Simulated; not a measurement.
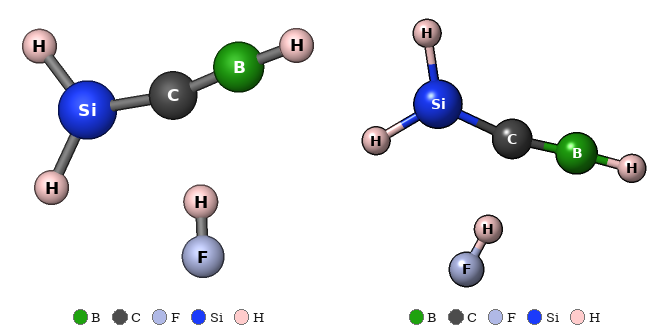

Simulated data, not a measurement (program: the program).

Two views of one molecule.

Description:

It has 8 atoms: 1 carbon, 4 hydrogen, 1 boron, 1 fluorine and 1 silicon (CH4BFSi). Judged by distances it falls into 2 fragments: CH3BSi, HF. The point group is Cs. All atoms lie on one plane. Coordination, clear cases only: 1 B linear; 1 Si trigonal planar.

Run time: the PBE0-D4/def2-TZVP run behind this (8 atoms in its input) took 33 s on 2 threads of Arm Neoverse V2. The host was shared, so the time is rough. The program was a development build.
